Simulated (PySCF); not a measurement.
# C4H7ClGeO: what the fields show

```tsv
atom	x (Å)	y (Å)	z (Å)
C	-2.0640	0.4946	-0.3763
Ge	-0.7100	-0.7729	0.3234
Cl	-1.5828	-2.7167	0.0664
C	0.9500	-0.9475	-0.7509
C	1.9085	-0.0189	-0.7456
C	1.7242	1.1681	0.0736
O	0.7170	1.3820	0.7100
H	-3.0211	0.2907	0.0951
H	-2.1728	0.3544	-1.4486
H	-1.7795	1.5198	-0.1756
H	-0.4219	-0.6965	1.8065
H	1.0668	-1.8405	-1.3494
H	2.8230	-0.1018	-1.3174
H	2.5620	1.8848	0.0917
```

Geometry: GFN2-xTB.

The calculation used PySCF 2.14.0, PBE0/def2-SVPD, SCF density, gas phase.

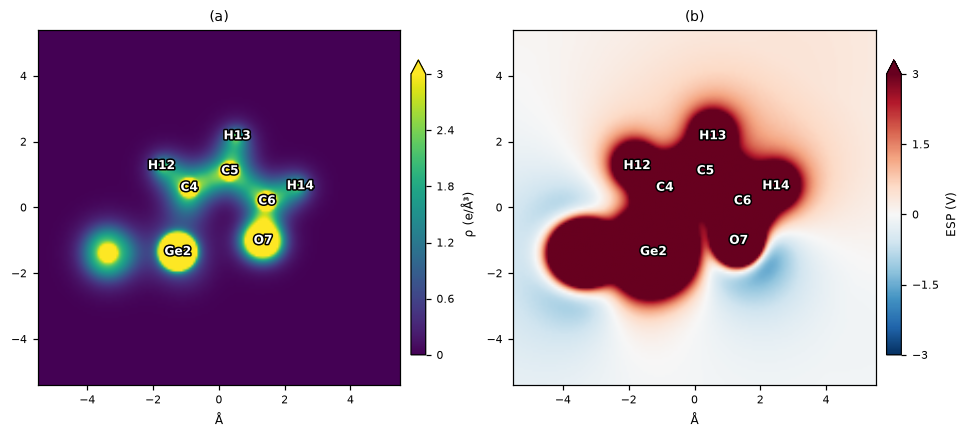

Figure 1. (a) electron density; (b) molecular electrostatic potential on the plane of atoms C5, C4 and H12.

> Interpret the plot.

- The plane passes through Ge, C, O and H nuclei.
- C–O (1.21 Å): ρ is about 3.3 e/Å³ halfway.
- C–C (1.33 Å): the density is about 2.3 e/Å³ at the midpoint.
- C–Ge (1.99 Å): the density is about 0.85 e/Å³ at the midpoint.
- C–H (1.08 Å): ρ is about 2 e/Å³ halfway.
- C–C (1.45 Å): ρ is about 1.9 e/Å³ halfway.
- In this plane, outside the dense part of the molecule, the potential is most negative (−1.5 V) near O7.

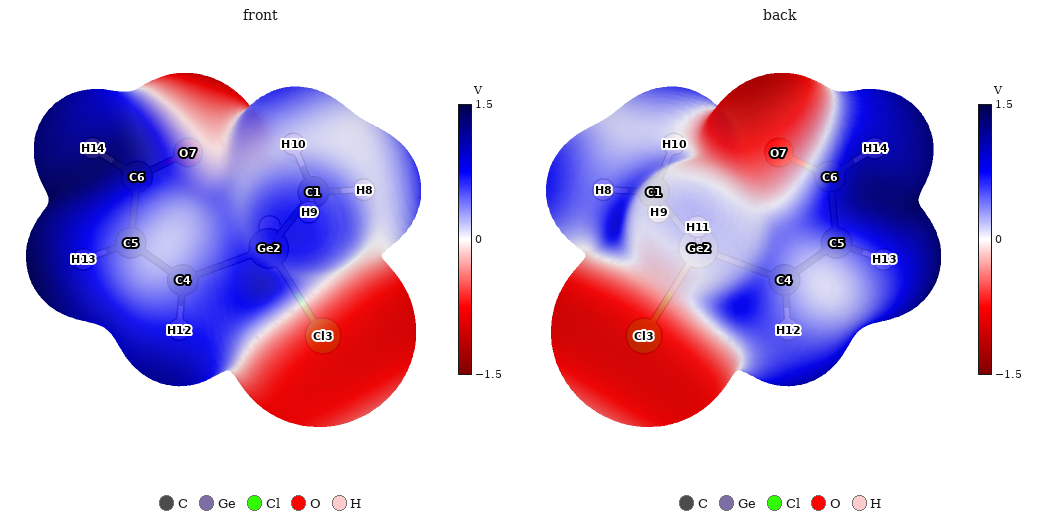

Figure 2. The electrostatic potential painted on the density surface at 0.002 e/bohr³, seen from the front and from behind; red is negative and blue positive.

> Where is the surface potential most negative and most positive?

The most negative region (about −1.2 V) lies over O7, the most positive (about +1.4 V) over C5, C6, H13 and H14. O7 is a likely acceptor of a hydrogen bond.

Timing: the TDDFT PBE0/def2-SVPD run behind this (14 atoms in its input) needed 59 s on one thread of Arm Neoverse V1, with a peak memory of 0.87 GiB. The host was shared with other jobs.
